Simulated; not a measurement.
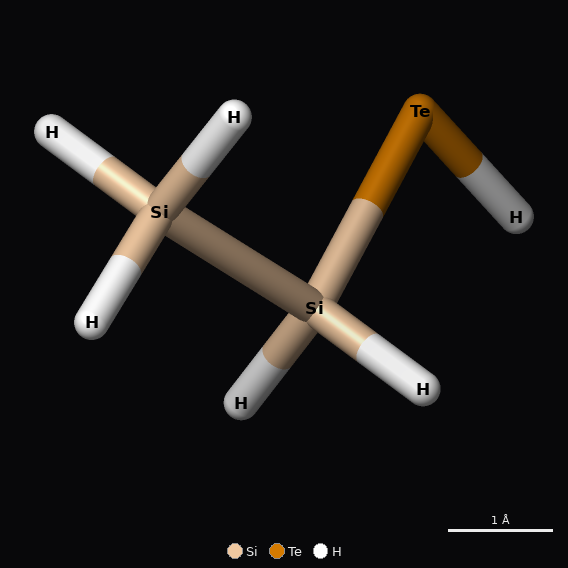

The picture shows the input geometry.

The calculation was set up as follows.

```yaml
crystal:
  periodic: [false, false, false]
  atoms:
    - {symbol: Si, position_ang: [-0.717518, 1.026836, -1.013446]}
    - {symbol: Si, position_ang: [0.164634, -0.801544, 0.144900]}
    - {symbol: Te, position_ang: [1.364372, 0.127310, 2.131675]}
    - {symbol: H, position_ang: [-1.455707, 0.559591, -2.217116]}
    - {symbol: H, position_ang: [0.382914, 1.931578, -1.438397]}
    - {symbol: H, position_ang: [-1.649681, 1.778566, -0.132477]}
    - {symbol: H, position_ang: [-0.920816, -1.721012, 0.578885]}
    - {symbol: H, position_ang: [1.105872, -1.564244, -0.717837]}
    - {symbol: H, position_ang: [1.814429, -1.383380, 2.646612]}
basis:
  gaussian: {orbitals: def2-SVP}
hamiltonian: {xc: {name: revPBE}}
md: {timestep: 2 fs, n_steps: 20, ensemble: nvt_langevin, temperature: 300, initial_velocities: maxwell_boltzmann, friction: 0.01, seed: 348}
```

It was started with:

```sh
dft run in.yaml --threads 2 --pin off --events-out ev --progress --plain --max-ram 4352MiB
```

Result (its end):

```
mean field -23139.07934858 eV, -850.3454818291 hartree, gradient 1.2e-5 eV, S^2 0.000000; 0 other end points of the search recorded, 0 dependent functions left out
the calculation of the forces begins
reference -23139.07939484 eV, -850.3454835290 hartree; 29, 29 occupied and 63, 63 virtual orbitals, 1060 factors
md step    19: t =    38.00 fs  T =   301.1 K  F+E_penalty+E_count = -23139.07934858 eV  E_kin = 0.350263 eV  (27 SCF iters)
these checks for a lower state are left out or cut short: starts, cluster_reference, orbital_swaps, neighbouring_geometries, increment
1060 factors; their error is unknown
mean field -23139.07108676 eV, -850.3451782127 hartree, gradient 1.1e-5 eV, S^2 0.000000; 0 other end points of the search recorded, 0 dependent functions left out
the calculation of the forces begins
reference -23139.07113278 eV, -850.3451799041 hartree; 29, 29 occupied and 63, 63 virtual orbitals, 1060 factors
1060 factors; their error is unknown
mean field -23139.07108676 eV, -850.3451782127 hartree, gradient 1.1e-5 eV, S^2 0.000000; 1 other end points of the search recorded, 0 dependent functions left out
the calculation of the forces begins
reference -23139.07113278 eV, -850.3451799041 hartree; 29, 29 occupied and 63, 63 virtual orbitals, 1060 factors
md step    20: t =    40.00 fs  T =   250.0 K  F+E_penalty+E_count = -23139.07108676 eV  E_kin = 0.290836 eV  (25 SCF iters)
Total energy: -23139.07113278 eV, -850.3451799041 hartree
Atom 0 at    -0.884473     0.989243    -1.074968 Å, force     0.117480    -0.542207    -0.276294 eV/Å
Atom 1 at     0.226921    -0.837673    -0.002991 Å, force     0.545900     0.354878     0.089956 eV/Å
Atom 2 at     1.356226     0.124387     2.191891 Å, force    -0.372188    -0.392316    -0.534486 eV/Å
Atom 3 at    -1.291894     0.714518    -2.508676 Å, force    -0.002511    -0.165534     0.155710 eV/Å
Atom 4 at    -0.005525     2.170598    -1.146971 Å, force     0.369085     0.482191     0.094974 eV/Å
Atom 5 at    -2.092475     1.303517    -0.272907 Å, force    -0.318157     0.109414     0.195771 eV/Å
Atom 6 at    -0.860038    -1.816283     0.399336 Å, force     0.305119    -0.073705    -0.079585 eV/Å
Atom 7 at     1.349066    -1.440747    -0.894533 Å, force    -0.658723     0.104186     0.407599 eV/Å
Atom 8 at     1.285489    -1.405955     2.912914 Å, force     0.013995     0.123093    -0.053644 eV/Å
Dipole moment:    -0.066678    -0.087298    -0.091778 e Å
```

The run converged.

Time and hardware: the run behind this (9 atoms in its input) took 35 s on 2 threads of Arm Neoverse V1. The host was shared, so the time is rough. The program was a development build.
